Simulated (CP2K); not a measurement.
**DFTB3-DIAG-D3(0) run of C2H4 (SMILES [CH2][CH2])**

Aim: the energy change on altering one bond length of C2H4 at DFTB3-DIAG-D3(0), from 2 runs. 

Program for the calculation: CP2K 2026.2.

3 further runs of the same task are left out: 1 that didn't finish, 2 set aside as unsound or not needed.

### 1 The system as given

C2H4: 6 atoms, total charge 0, spin state triplet. As SMILES, `[CH2][CH2]`. Geometry: relaxed at GFN2-xTB. This is one conformer, not always the lowest.

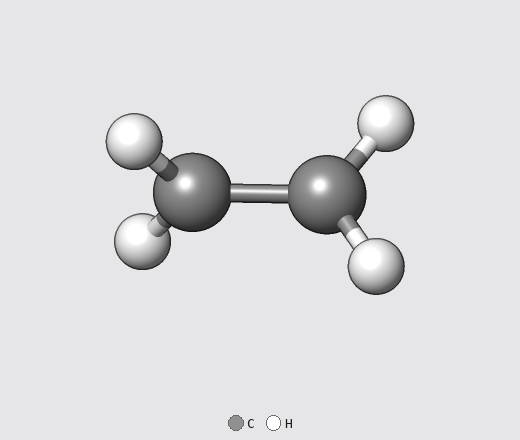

The structure, seen from a chosen angle (carbon grey, hydrogen white).

### 2 The energy at DFTB3-DIAG-D3(0)

Input file run.inp:

```
&GLOBAL
    PROJECT_NAME run
    RUN_TYPE ENERGY
    PRINT_LEVEL MEDIUM
&END GLOBAL
&FORCE_EVAL
    METHOD Quickstep
    &DFT
        CHARGE 0
        MULTIPLICITY 3
        UKS T
        &QS
            METHOD DFTB
            EPS_DEFAULT 1.0E-10
            &DFTB
                SELF_CONSISTENT T
                DIAGONAL_DFTB3 T
                HB_SR_GAMMA T
                DISPERSION T
                &PARAMETER
                    PARAM_FILE_PATH DFTB/scc
                    PARAM_FILE_NAME scc_parameter
                    UFF_FORCE_FIELD uff_table
                    DISPERSION_TYPE D3
                    DISPERSION_PARAMETER_FILE dftd3.dat
                    D3_SCALING 1.0 1.235 0.673
                &END PARAMETER
            &END DFTB
        &END QS
        &POISSON
            PERIODIC NONE
            POISSON_SOLVER ANALYTIC
        &END POISSON
        ! self-consistent field
        &SCF
            SCF_GUESS ATOMIC
            EPS_SCF 1.0E-06
            MAX_SCF 40
            &OT ON
                MINIMIZER DIIS
                PRECONDITIONER FULL_ALL
            &END OT
            &OUTER_SCF
                EPS_SCF 1.0E-06
                MAX_SCF 8
            &END OUTER_SCF
        &END SCF
        &PRINT
            &MOMENTS
                PERIODIC F
                REFERENCE COM
                MAX_MOMENT 1
            &END MOMENTS
            &MO_CUBES
                NLUMO 3
                NHOMO -1
                WRITE_CUBE F
            &END MO_CUBES
            &HIRSHFELD OFF
            &END HIRSHFELD
        &END PRINT
    &END DFT
    &SUBSYS
        &CELL
            ABC [angstrom] 17.8 18.8 17.8
            PERIODIC NONE
        &END CELL
        &COORD
            C      9.033885     8.777025     8.630440
            C      9.363435    10.142255     8.822130
            H      8.013925     8.448665     8.493710
            H      9.786075     8.001545     8.635700
            H      9.590555    10.798455     7.994560
            H      9.397045    10.588905     9.805440
        &END COORD
        &KIND C
            DFTB3_PARAM -0.1492
        &END KIND
        &KIND H
            DFTB3_PARAM -0.1857
        &END KIND
    &END SUBSYS
&END FORCE_EVAL
```

Launch:

```sh
$ OMP_NUM_THREADS=1 cp2k.psmp run.inp > run.out
```

The program printed, shortened:

```text
CP2K| version string:                                       CP2K version 2026.2
[...]
 GLOBAL| Method name                                                        CP2K
[...]
 GLOBAL| Run type                                                         ENERGY
[...]
 *** WARNING in qs_kind_types.F:2297 :: Information provided in the input ***
 *** file regarding BASIS for KIND <C> will be ignored!                   ***
 *** WARNING in qs_kind_types.F:2297 :: Information provided in the input ***
 *** file regarding BASIS for KIND <H> will be ignored!                   ***
[...]
                             - Atoms:                                          6
[...]
                             - Spherical basis functions:                     12
[...]
 Number of electrons:                                                          7
[...]
     1 OT DIIS     0.15E+00    0.0     0.23110951        -3.7307220868 -3.73E+00
[...]
     3 OT DIIS     0.15E+00    0.0     0.00000033        -4.7595038020 -2.62E-10
  *** SCF run converged in     3 steps ***
[...]
 TB_DIPOLE| Moment [Debye]         -0.00454788      -0.00082664       0.01418969
 TB_DIPOLE| Derivative [a.u.]       0.00000000       0.00000000       0.00000000
 *** WARNING in qs_scf_post_tb.F:608 :: Printing of MO cube files not ***
 *** implemented for TB methods.                                      ***
 ENERGY| Total FORCE_EVAL ( QS ) energy [hartree]             -4.759503802019173
[...]
```

It took 0.75 s on 1 thread of Arm Neoverse V2, shared host.

### 3 The distorted shape at the same level

Input file molecule.inp:

```
&GLOBAL
    PROJECT molecule
    RUN_TYPE ENERGY
    PRINT_LEVEL MEDIUM
&END

&FORCE_EVAL
    METHOD Quickstep
    &DFT
        CHARGE 0
        MULTIPLICITY 3
        LSD T
        &QS
            METHOD DFTB
            EPS_DEFAULT 1.0E-10
            &DFTB
                SELF_CONSISTENT T
                DIAGONAL_DFTB3 T
                HB_SR_GAMMA T
                DISPERSION T
                &PARAMETER
                    PARAM_FILE_PATH DFTB/scc
                    PARAM_FILE_NAME scc_parameter
                    UFF_FORCE_FIELD uff_table
                    DISPERSION_TYPE D3
                    DISPERSION_PARAMETER_FILE dftd3.dat
                    D3_SCALING 1.0 1.235 0.673
                &END
            &END
        &END
        &POISSON
            PERIODIC NONE
            POISSON_SOLVER ANALYTIC
        &END
        &SCF
            SCF_GUESS ATOMIC
            EPS_SCF 1.0E-06
            MAX_SCF 40
            &OT ON
                MINIMIZER DIIS
                PRECONDITIONER FULL_ALL
            &END
            &OUTER_SCF
                EPS_SCF 1.0E-06
                MAX_SCF 8
            &END
        &END
        &PRINT
            &MOMENTS
                PERIODIC F
                REFERENCE COM
                MAX_MOMENT 1
            &END
            &MO_CUBES
                NLUMO 3
                NHOMO -1
                WRITE_CUBE F
            &END
            &HIRSHFELD OFF
            &END
        &END
    &END
    &SUBSYS
        &CELL
            ABC [angstrom] 17.8 18.8 17.9
            PERIODIC NONE
        &END
        &COORD
            C      9.033885     8.777025     8.631262
            C      9.363435    10.142255     8.822952
            H      8.013925     8.448665     8.494532
            H      9.786075     8.001545     8.636522
            H      9.590555    10.798455     7.995382
            H      9.400407    10.633581     9.904618
        &END
        &KIND C
            DFTB3_PARAM -0.1492
        &END
        &KIND H
            DFTB3_PARAM -0.1857
        &END
    &END
&END
```

Launch:

```sh
$ OMP_NUM_THREADS=1 cp2k.psmp -i molecule.inp > molecule.out 2>&1
```

The program printed, shortened:

```text
CP2K| version string:                                       CP2K version 2026.2
[...]
 GLOBAL| Method name                                                        CP2K
[...]
 GLOBAL| Run type                                                         ENERGY
[...]
 *** WARNING in qs_kind_types.F:2297 :: Information provided in the input ***
 *** file regarding BASIS for KIND <C> will be ignored!                   ***
 *** WARNING in qs_kind_types.F:2297 :: Information provided in the input ***
 *** file regarding BASIS for KIND <H> will be ignored!                   ***
[...]
                             - Atoms:                                          6
[...]
                             - Spherical basis functions:                     12
[...]
 Number of electrons:                                                          7
[...]
     1 OT DIIS     0.15E+00    0.0     0.21335786        -3.7338519715 -3.73E+00
[...]
    32 OT DIIS     0.15E+00    0.0     0.00000078        -4.7563819039 -4.89E-11
  *** SCF run converged in    32 steps ***
[...]
 TB_DIPOLE| Moment [Debye]         -0.00637134      -0.02531833      -0.04046570
 TB_DIPOLE| Derivative [a.u.]       0.00000000       0.00000000       0.00000000
 *** WARNING in qs_scf_post_tb.F:608 :: Printing of MO cube files not ***
 *** implemented for TB methods.                                      ***
 ENERGY| Total FORCE_EVAL ( QS ) energy [hartree]             -4.756381903904209
[...]
```

Run time: 0.62 s. Hardware: 1 thread of Arm Neoverse V2, shared host.

### 4 Summary of results

At DFTB3-DIAG-D3(0):

```
                                                         quantity         value
                                        first shape: total energy   -4.75950 Eh
           first shape: dipole moment (from atomic charges alone)        0.01 D
                                   first shape: dispersion energy  -1.17 kJ/mol
                                    distorted shape: total energy   -4.75638 Eh
       distorted shape: dipole moment (from atomic charges alone)        0.05 D
                               distorted shape: dispersion energy  -1.22 kJ/mol
energy change with the C2–H6 bond stretched from 1.081 to 1.189 Å      0.085 eV
```

What this shows: With the C2–H6 bond stretched from 1.081 to 1.189 Å the energy rises by 0.08 eV (2.0 kcal/mol). The first shape isn't relaxed at this level, so the change isn't measured from a minimum. The dipole (distorted shape) comes from point charges on the atoms alone, without atomic dipoles, so it is partial.
